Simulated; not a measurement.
# C5H12O (neopentyl alcohol): HF/6-31G(d) (spherical functions)

Aim: the energy change on altering one bond length of C5H12O (neopentyl alcohol) at HF/6-31G* (spherical functions), from 2 runs. 

The calculation is run with an electronic-structure code.

36 further runs of the same task are left out: 36 set aside as unsound or not needed. Runs told in other sessions of the task aren't counted.

## 1. The system as given

The species is C5H12O (18 atoms), meant as a singlet with charge 0. As SMILES, `CC(C)(C)CO`. The shape is that of a PBE0-D4/def2-TZVP optimisation. This is one conformer, not always the lowest.

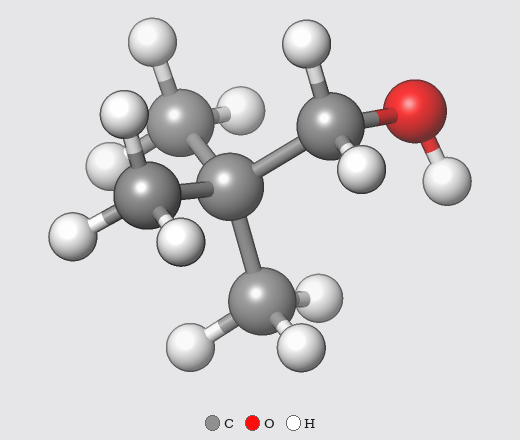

The structure, seen from a chosen angle (carbon grey, oxygen red, hydrogen white).

## 2. The energy at HF/6-31G(d) (spherical functions)

job.yaml

```yaml
crystal:
  periodic: [false, false, false]
  atoms:
    - {symbol: C, position_ang: [-0.341580, -1.384330, 0.649610]}
    - {symbol: C, position_ang: [0.137980, -0.083390, 0.015960]}
    - {symbol: C, position_ang: [1.631650, 0.098580, 0.260290]}
    - {symbol: C, position_ang: [-0.135620, -0.105210, -1.485060]}
    - {symbol: C, position_ang: [-0.586020, 1.102050, 0.659600]}
    - {symbol: O, position_ang: [-1.989860, 1.074600, 0.522490]}
    - {symbol: H, position_ang: [-0.101730, -1.410250, 1.716370]}
    - {symbol: H, position_ang: [-1.423230, -1.490290, 0.546890]}
    - {symbol: H, position_ang: [0.136190, -2.246690, 0.176700]}
    - {symbol: H, position_ang: [2.001230, 1.020450, -0.198510]}
    - {symbol: H, position_ang: [2.197920, -0.735130, -0.162980]}
    - {symbol: H, position_ang: [1.853480, 0.142280, 1.330520]}
    - {symbol: H, position_ang: [0.161670, 0.836830, -1.956920]}
    - {symbol: H, position_ang: [-1.194010, -0.280820, -1.698730]}
    - {symbol: H, position_ang: [0.424710, -0.909470, -1.968610]}
    - {symbol: H, position_ang: [-0.172760, 2.037990, 0.255090]}
    - {symbol: H, position_ang: [-0.393000, 1.099740, 1.736380]}
    - {symbol: H, position_ang: [-2.207000, 1.233070, -0.399100]}
basis:
  gaussian: {orbitals: 6-31G_st_-spherical.json}
hamiltonian: {xc: hf}
accuracy: high
output: {orbitals: {seedname: orbitals}}
```

The basis set 6-31G* is read from a file made from the Basis Set Exchange's data (not shown).

Launch:

```
dft run job.yaml --threads 1 --pin off --max-ram 3480MiB --events-out events.jsonl --progress --plain --runs-dir runs
```

The program printed:

```text
Warning: RAYON_NUM_THREADS=1 ignored (pool sized by the plan → 1); use --threads N
Functional definition: HF
  name "HF"
  exchange = exact_x
  correlation = 0
2818 factors; integrals over basis functions are off by at most 3.4e-9 eV
mean field evaluation 1: about -7375.3306 eV, gradient 3.8e1 eV
mean field evaluation 2: about -7375.3307 eV, gradient 3.8e1 eV
mean field evaluation 4: about -7379.0642 eV, gradient 4.4e0 eV
mean field evaluation 8: about -7379.1132 eV, gradient 1.2e-4 eV
mean field -7379.11315656 eV, -271.1774067612 hartree, gradient 1.4e-8 eV, S^2 0.000000; 0 other end points of the search recorded, 0 dependent functions left out
reference -7379.11315656 eV, -271.1774067612 hartree; 25, 25 occupied and 83, 83 virtual orbitals, 2818 factors
Total energy: -7379.11315656 eV, -271.1774067612 hartree
```

It took 6.9 s on 1 thread of AMD EPYC 7R43 (Zen 3), shared host; peak memory 0.42 GiB.

## 3. The distorted shape at the same level

job.yaml

```yaml
crystal:
  periodic: [false, false, false]
  atoms:
    - {symbol: C, position_ang: [-0.533469, -1.363593, -0.203839]}
    - {symbol: C, position_ang: [-0.053909, -0.062653, -0.837489]}
    - {symbol: C, position_ang: [1.439761, 0.119317, -0.593159]}
    - {symbol: C, position_ang: [-0.327509, -0.084473, -2.338509]}
    - {symbol: C, position_ang: [-0.777909, 1.122787, -0.193849]}
    - {symbol: O, position_ang: [-2.181749, 1.095337, -0.330959]}
    - {symbol: H, position_ang: [-0.101730, -1.410250, 1.716370]}
    - {symbol: H, position_ang: [-1.615119, -1.469553, -0.306559]}
    - {symbol: H, position_ang: [-0.055699, -2.225953, -0.676749]}
    - {symbol: H, position_ang: [1.809341, 1.041187, -1.051959]}
    - {symbol: H, position_ang: [2.006031, -0.714393, -1.016429]}
    - {symbol: H, position_ang: [1.661591, 0.163017, 0.477071]}
    - {symbol: H, position_ang: [-0.030219, 0.857567, -2.810369]}
    - {symbol: H, position_ang: [-1.385899, -0.260083, -2.552179]}
    - {symbol: H, position_ang: [0.232821, -0.888733, -2.822059]}
    - {symbol: H, position_ang: [-0.364649, 2.058727, -0.598359]}
    - {symbol: H, position_ang: [-0.584889, 1.120477, 0.882931]}
    - {symbol: H, position_ang: [-2.398889, 1.253807, -1.252549]}
basis:
  gaussian:
    orbitals: 6-31G_st_-spherical.json
hamiltonian:
  xc: hf
accuracy: high
output: {orbitals: {seedname: orbitals}}
```

The basis set 6-31G* is read from a file made from the Basis Set Exchange's data (not shown).

Launch:

```
dft run job.yaml --threads 1 --pin off --max-ram 3480MiB --events-out events.jsonl --progress --plain --runs-dir runs
```

The program printed:

```text
Warning: RAYON_NUM_THREADS=1 ignored (pool sized by the plan → 1); use --threads N
[... 4 set-up lines as earlier in the session ...]
2829 factors; integrals over basis functions are off by at most 3.4e-9 eV
mean field evaluation 1: about -7371.3040 eV, gradient 3.7e1 eV
mean field evaluation 2: about -7371.3040 eV, gradient 3.7e1 eV
mean field evaluation 4: about -7375.1830 eV, gradient 4.5e0 eV
mean field evaluation 8: about -7375.2490 eV, gradient 3.7e-4 eV
mean field -7375.24898225 eV, -271.0354009745 hartree, gradient 1.3e-8 eV, S^2 0.000000; 0 other end points of the search recorded, 0 dependent functions left out
reference -7375.24898225 eV, -271.0354009745 hartree; 25, 25 occupied and 83, 83 virtual orbitals, 2829 factors
Total energy: -7375.24898225 eV, -271.0354009745 hartree
```

It took 6.9 s on 1 thread of AMD EPYC 7R43 (Zen 3), shared host; peak memory 0.42 GiB.

## 4. What came out

At HF/6-31G* (spherical functions):

```
                                                         quantity          value
                                        first shape: total energy  -271.17741 Eh
                                         first shape: HOMO energy      -11.42 eV
                                         first shape: LUMO energy        5.61 eV
                                       first shape: HOMO–LUMO gap       17.04 eV
                                    distorted shape: total energy  -271.03540 Eh
                                     distorted shape: HOMO energy       -9.81 eV
                                     distorted shape: LUMO energy        2.76 eV
                                   distorted shape: HOMO–LUMO gap       12.56 eV
energy change with the C1–H7 bond stretched from 1.094 to 1.969 Å       3.864 eV
```

With the C1–H7 bond stretched from 1.094 to 1.969 Å the energy rises by 3.86 eV (373 kJ/mol). The first shape isn't relaxed at this level, so the change isn't measured from a minimum. A restricted reference can't describe the breaking bond well at this length.
